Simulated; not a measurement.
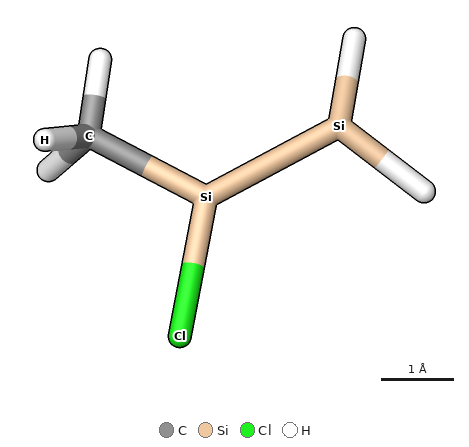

The structure as given in the input (stick view, seen at a tilt). Bond lengths as drawn: Cl–Si 2.07 Å, C–H 1.10 Å, C–Si 1.87 Å, H–Si 1.50 Å and Si–Si 2.19 Å.

CH5ClSi2: single-point calculation

The run: single-point calculation of CH5ClSi2. Method and program: B2PLYP/def2-SVP, RKS.

The geometry was optimised with PBE0/def2-SVP.

## The input
```yaml
crystal:
  periodic: [false, false, false]
  atoms:
    - {symbol: C, position_ang: [-0.832411, 1.389089, -0.723934]}
    - {symbol: Si, position_ang: [-0.407695, -0.403151, -0.406395]}
    - {symbol: Si, position_ang: [1.330014, -1.096777, 0.734984]}
    - {symbol: Cl, position_ang: [-2.173144, -1.483170, -0.313523]}
    - {symbol: H, position_ang: [0.079009, 2.005112, -0.701221]}
    - {symbol: H, position_ang: [-1.538794, 1.759687, 0.035133]}
    - {symbol: H, position_ang: [-1.307883, 1.495332, -1.711605]}
    - {symbol: H, position_ang: [1.509088, -2.579258, 0.655900]}
    - {symbol: H, position_ang: [2.553515, -0.387164, 0.238263]}
basis:
  gaussian:
    orbitals: def2-SVP
correlation:
  frozen_orbitals: {C: 1, Cl: 5, H: 0, Si: 5}
hamiltonian:
  xc: {name: B2PLYP}
```

Hardware: 1 thread of AMD EPYC (Zen 5), 32 GiB of memory available, shared host.

Run as:
```bash
dft run in.yaml --threads 1 --pin off --max-ram 3480MiB --events-out events.jsonl --progress --plain --runs-dir runs
```

## What the program printed
```
Functional definition: B2PLYP
  name "B2PLYP"
  parameter a = 0.53
  parameter c = 0.27
  exchange = (1 - a)*b88_x + a*exact_x
  correlation = (1 - c)*lyp_c + c*(mp2_os + mp2_ss)
899 factors; integrals over basis functions are off by at most 1.1e-3 eV
mean field evaluation 1: about -29367.2437 eV, gradient 3.1e1 eV
mean field evaluation 2: about -29367.3911 eV, gradient 3.1e1 eV
mean field evaluation 4: about -29369.8526 eV, gradient 1.6e0 eV
mean field evaluation 8: about -29369.8662 eV, gradient 2.2e-1 eV
mean field evaluation 16: about -29369.8665 eV, gradient 9.5e-5 eV
mean field -29369.86647048 eV, -1079.3226851796 hartree, gradient 4.4e-6 eV, S^2 0.000000; 0 other end points of the search recorded, 0 dependent functions left out; unrestricted orbitals would lower it
16 core orbitals not correlated: weight in the atoms' cores, before any rotation towards them, 1.000 or more for the frozen orbitals, at most 0.000 for the correlated occupied ones
reference -29369.86663970 eV, -1079.3226913985 hartree; 12, 12 occupied and 65, 65 virtual orbitals, 899 factors
second order -15.90770854 eV of doubles, -0.00000000 eV of singles
Total energy: -29374.16172101 eV, -1079.4805327252 hartree
```

## Key numbers

| quantity | value |
| --- | --- |
| outcome | converged |
| total energy | −1079.480533 hartree |
| SCF energy | −1079.322691 hartree |
| basis functions | 93 |
| SCF solution under orbital rotations | stable within restricted orbitals |
| wall time | 1.6 s |
| peak memory | 0.19 GiB |
